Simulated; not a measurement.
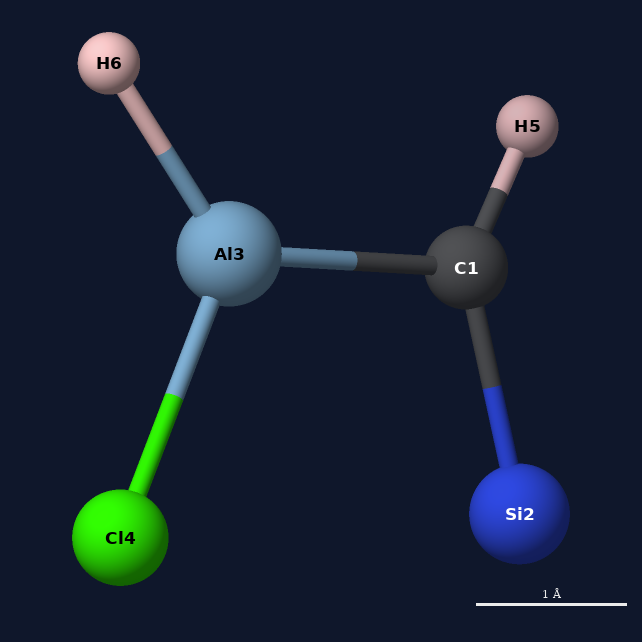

The geometry was computed by an optimisation with PBE0-D4/def2-TZVP. No frequency run is at hand to confirm it as a minimum.

Give these bond angles: Si2–C1–Al3, Si2–C1–H5, Al3–C1–H5, C1–Al3–Cl4, C1–Al3–H6, Cl4–Al3–H6.

| angle | degrees |
| --- | --- |
| Si2–C1–Al3 | 105.2 |
| Si2–C1–H5 | 138.4 |
| Al3–C1–H5 | 116.4 |
| C1–Al3–Cl4 | 113.6 |
| C1–Al3–H6 | 128.5 |
| Cl4–Al3–H6 | 117.9 |

The PBE0-D4/def2-TZVP relaxation behind this (6 atoms in its input) took 99 s of wall time on 2 threads of Arm Neoverse V2. The host was shared, and the program was a development build.
